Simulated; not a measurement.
# How the atoms sit in BaZrSe₃

BaZrSe₃ in the cubic space group Pm3̄m, a = 5.200 Å. This is the relaxed structure, by PBEsol.

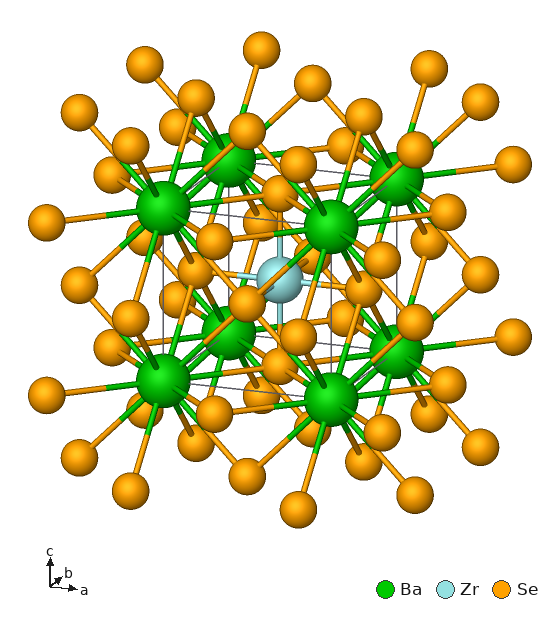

The frame is the conventional cell. Atoms beyond the cell are drawn where they complete the neighbours of those inside.

## Exercises

1. By how many Se atoms is Ba surrounded, and in which shape?
2. How many Se atoms surround each Zr, and how are they arranged?

## Answers

1. Twelve Se, at the corners of a regular cuboctahedron, 3.68 Å away.
2. Six Se, at the corners of a regular octahedron, 2.60 Å away.

The structure was constructed for the calculation and doesn't come from an experiment.

The run (cell relaxation, PBEsol, BaZrSe3, 5 atoms, k-mesh 6×6×6, cutoff 420 eV) took 10 s on 4 threads of Arm Neoverse V2, shared host.
